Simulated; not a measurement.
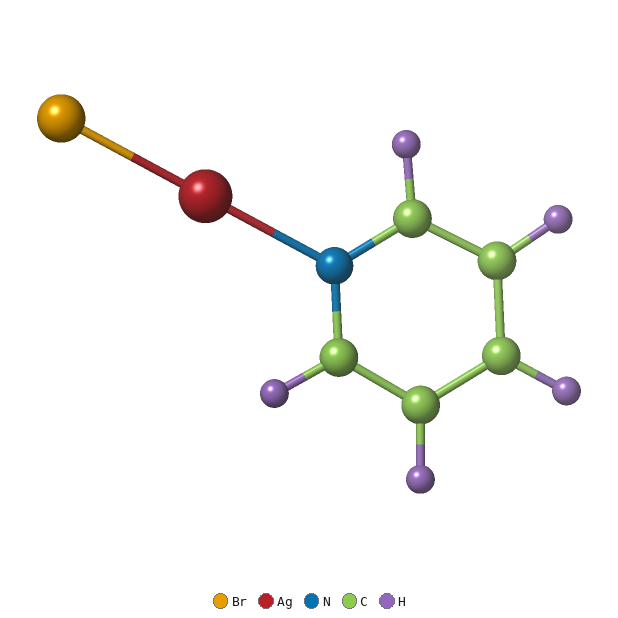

The structure as it stands in the input.

Input:

```yaml
crystal:
  periodic: [false, false, false]
  atoms:
    - {symbol: Br, position_ang: [0.334632, -2.266117, 4.854457]}
    - {symbol: Ag, position_ang: [0.186403, -1.254859, 2.688396]}
    - {symbol: N, position_ang: [0.053300, -0.349672, 0.749877]}
    - {symbol: C, position_ang: [-0.228009, 0.949517, 0.619544]}
    - {symbol: C, position_ang: [-0.324839, 1.571102, -0.611250]}
    - {symbol: C, position_ang: [-0.122588, 0.819601, -1.756461]}
    - {symbol: C, position_ang: [0.169440, -0.527468, -1.624981]}
    - {symbol: C, position_ang: [0.248036, -1.071696, -0.356815]}
    - {symbol: H, position_ang: [-0.379605, 1.503565, 1.537923]}
    - {symbol: H, position_ang: [-0.555441, 2.627416, -0.661539]}
    - {symbol: H, position_ang: [-0.191451, 1.276787, -2.736485]}
    - {symbol: H, position_ang: [0.335904, -1.156943, -2.489594]}
    - {symbol: H, position_ang: [0.474217, -2.121244, -0.213073]}
basis:
  gaussian: {orbitals: def2-SVP}
hamiltonian: {xc: {name: BLYP}}
md: {timestep: 2 fs, n_steps: 50, ensemble: nvt_nose_hoover, temperature: 500, initial_velocities: maxwell_boltzmann, seed: 327}
```

It was started with:

```sh
dft run in.yaml --threads 2 --pin off --events-out ev --progress --plain --max-ram 22528MiB --backend cuda --devices 0, --max-vram 18GiB
```

Output (its end):

```
mean field -80786.69377711 eV, -2968.8562371209 hartree, gradient 8.3e-6 eV, S^2 0.000000; 1 other end points of the search recorded, 0 dependent functions left out
the calculation of the forces begins
reference -80786.69418991 eV, -2968.8562522910 hartree; 48, 48 occupied and 124, 124 virtual orbitals, 1879 factors
md step    50: t =   100.00 fs  T =   299.9 K  F+E_penalty+E_count = -80786.69377711 eV  E_kin = 0.426465 eV  conserved = -80786.43245851 eV  (55 SCF iters)
Total energy: -80786.69418991 eV, -2968.8562522910 hartree
Atom 0 at     0.415649    -2.416907     4.945517 Å, force    -0.104360     0.339898    -0.576612 eV/Å
Atom 1 at     0.117754    -1.196138     2.759479 Å, force     0.083156    -0.001372    -0.020910 eV/Å
Atom 2 at     0.009854    -0.177277     0.622316 Å, force    -1.043258    -0.612014     1.245755 eV/Å
Atom 3 at    -0.306337     1.101623     0.378116 Å, force     1.045518     0.053303    -0.469259 eV/Å
Atom 4 at    -0.241113     1.618083    -0.931074 Å, force    -0.854083     0.718732     2.241345 eV/Å
Atom 5 at    -0.090345     0.799123    -1.989110 Å, force     1.679688    -1.775497    -2.214729 eV/Å
Atom 6 at     0.257227    -0.540704    -1.760124 Å, force    -0.708871     0.207882     0.718754 eV/Å
Atom 7 at     0.206254    -0.968262    -0.436469 Å, force     0.782167    -2.394653    -0.403969 eV/Å
Atom 8 at    -0.468227     1.746485     1.231182 Å, force    -0.093163     0.396540     0.496063 eV/Å
Atom 9 at    -0.260711     2.672714    -0.999608 Å, force    -0.492833     1.615245    -0.450090 eV/Å
Atom 10 at     0.016066     1.099319    -3.025637 Å, force    -0.244138     0.784978    -0.442386 eV/Å
Atom 11 at     0.577648    -1.242287    -2.525102 Å, force    -0.202073    -0.185733    -0.461635 eV/Å
Atom 12 at     0.349952    -2.076057    -0.276820 Å, force     0.152252     0.852690     0.337673 eV/Å
Dipole moment:    -0.119746     0.949691    -1.973525 e Å
```

The calculation finished and met its thresholds.

Cost: the run behind this (13 atoms in its input) took 86 s (wall time) on one NVIDIA H100 GPU, with 2 threads of AMD EPYC 7R13. The host and GPU were shared, and the program was a development build.
